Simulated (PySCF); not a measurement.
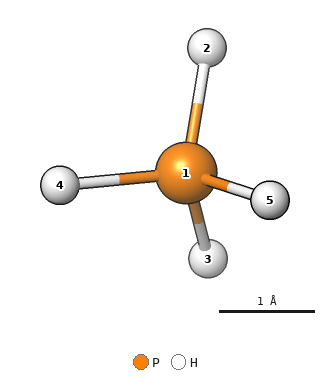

The structure (ball-and-stick view, seen at a tilt; atoms are numbered from 1 in the order of the input). Bond lengths as drawn: H–P 1.41 Å.

## Run report: PH4 (charge +1), NMR shielding calculation

System: PH4, charge +1.
Method: GIAO wB97X-D/pcSseg-1 NMR shielding, non-relativistic, IEF-PCM chloroform (PySCF 2.14.0).

The geometry comes from this level: PBE0-D3(BJ)/def2-SVP. It belongs to a series of runs on one base structure; here: solvent chloroform. Figures and captions count atoms from 1; the log counts them from 0 in places.

## The input
```
{"job": {"kind": "nmr", "xc": "wB97X-D", "basis": "pcSseg-1", "solvent": "chloroform", "pop": false}, "charge": 1, "multiplicity": 1}
P     -0.022687     0.014966    -0.020135
H     -0.791694    -0.858207    -0.814484
H      0.297291    -0.616886     1.197667
H     -0.760919     1.186661     0.238992
H      1.163840     0.348688    -0.702433
```

The first line tells a small driver script what to run in PySCF; the rest is the geometry in Å.

Run on 1 CPU thread, shared host.

Command:
```bash
OMP_NUM_THREADS=1 python <driver script> task.json out
```

## Output
```
coarse grid: 4104 points
cycle   1  E = -343.4899069926  dE =  3.181e-02  |g| = 2.486e-01  |ddm| = 1.700e+00
cycle   2  E = -343.5124454986  dE = -2.254e-02  |g| = 1.166e-01  |ddm| = 4.139e-01
cycle   3  E = -343.5149914035  dE = -2.546e-03  |g| = 1.839e-02  |ddm| = 1.380e-01
cycle   4  E = -343.5150551672  dE = -6.376e-05  |g| = 3.616e-03  |ddm| = 1.814e-02
cycle   5  E = -343.5150603725  dE = -5.205e-06  |g| = 4.910e-04  |ddm| = 6.067e-03
final grid: 33416 points
cycle   6  E = -343.5250015179  dE = -1.838e-05  |g| = 1.368e-03  |ddm| = 9.003e-03
cycle   7  E = -343.5250020980  dE = -5.801e-07  |g| = 4.314e-04  |ddm| = 1.260e-03
cycle   8  E = -343.5250021369  dE = -3.893e-08  |g| = 1.074e-04  |ddm| = 4.773e-04
cycle   9  E = -343.5250021427  dE = -5.801e-09  |g| = 1.874e-05  |ddm| = 2.087e-04
cycle  10  E = -343.5250021429  dE = -1.578e-10  |g| = 3.595e-06  |ddm| = 5.199e-05
```

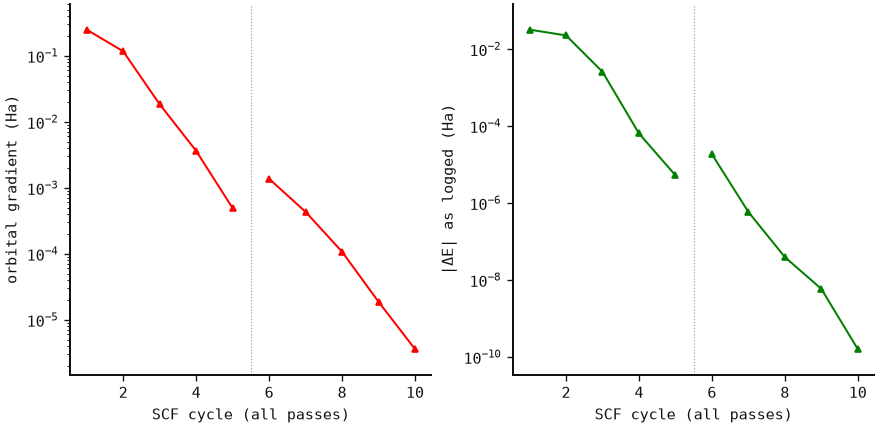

Convergence of the self-consistent field: orbital gradient and size of the energy change against the SCF cycle. The dotted line marks the change from a coarse to the final integration grid. The first 5 cycles use a coarse grid, the final grid takes over at cycle 6, and the field converges after 10 cycles in all.

```
converged SCF energy = -343.5250021429

GIAO shielding tensors (ppm)
atom      isotropic    diamagn.    paramagn.     s11        s22        s33       span
  0 P      449.547     965.688    -516.141    449.497    449.528    449.616      0.119
  1 H       25.287      26.109      -0.822     21.962     21.963     31.935      9.973
  2 H       25.285      26.155      -0.869     21.960     21.961     31.935      9.974
  3 H       25.286      26.102      -0.816     21.962     21.962     31.934      9.972
  4 H       25.283      26.126      -0.843     21.958     21.958     31.934      9.976
```

## Summary

- outcome: converged
- total energy: −343.525002 hartree
- HOMO: −16.13 eV
- LUMO: 1.03 eV
- isotropic shielding, P: 449.5 ppm
- isotropic shielding, H: 25.3 ppm
- wall time: 0.68 s
- peak memory: 0.28 GiB

Hardware: one thread of Arm Neoverse V2. The machine was shared with other jobs.
